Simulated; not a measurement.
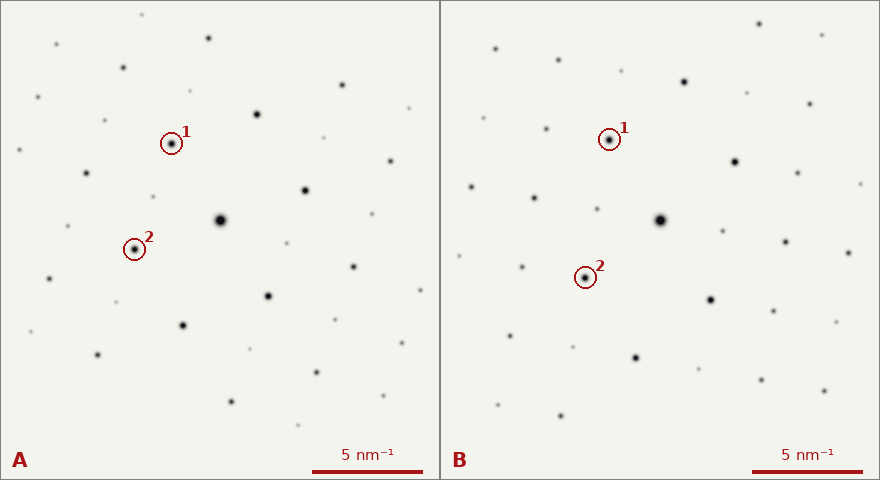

Kinematic electron diffraction patterns (120 kV, B = 0.5 Å², same scale) along [1-10] of the run's own cell, for the start and the end of one relaxation of Zn2H with the program, DFT PBE, scalar-relativistic, plane waves, PAW. k mesh 8×8×12. The start is a generated model structure, and the relaxation ends in the nearest stationary point of its symmetry, not necessarily the ground state. Spot 1 is -1 -1 1 and spot 2 is -1 -1 -1 in both.

Start structure:

```
Zn H
1.0
     4.83377    0.00000    0.00000
     0.00000    4.83377    0.00000
     0.00000    0.00000    3.11344
Zn H
4 2
Direct
  0.30600 0.30600 0.00000
  0.19400 0.80600 0.50000
  0.69400 0.69400 0.00000
  0.80600 0.19400 0.50000
  0.00000 0.00000 0.00000
  0.50000 0.50000 0.50000
```

> Which pattern belongs to the start structure, and which to the relaxed one?

B is the start: its cell gives d(1) = 2.302 Å, d(2) = 2.302 Å and an angle of 95.3°. A is the relaxed structure, with d(1) = 2.417 Å (+5.0 %), d(2) = 2.417 Å (+5.0 %) and 76.6°.

> Name reflections whose intensity changes strongly on relaxation.

2 2 -1 goes from 10 to 2.2 % of the strongest spot.

> What did the relaxation do to the structure and the energy?

The volume changed by +1.7 % to 12.34 Å³ an atom; with the mean shift removed, the atoms moved by up to 0.10 Å relative to the cell; the space group stayed P4_2/mnm (No. 136); the free energy fell by 57 meV an atom. Relaxed cell: a = 4.357 Å, b = 4.357 Å, c = 3.899 Å, α = 90.00°, β = 90.00°, γ = 90.00°.

Time and hardware: a run of the PBE cell relaxation behind this (6 atoms in its input) took 3.7 min of wall time on one thread of Arm Neoverse V1, with a peak memory of 0.47 GiB. The command was `dft run input.yaml --threads 1 --pin off --max-ram 2560MiB --backend cpu --events-out ev --progress --plain --runs-dir out`. The host was shared, so the time is rough. The program was a development build.
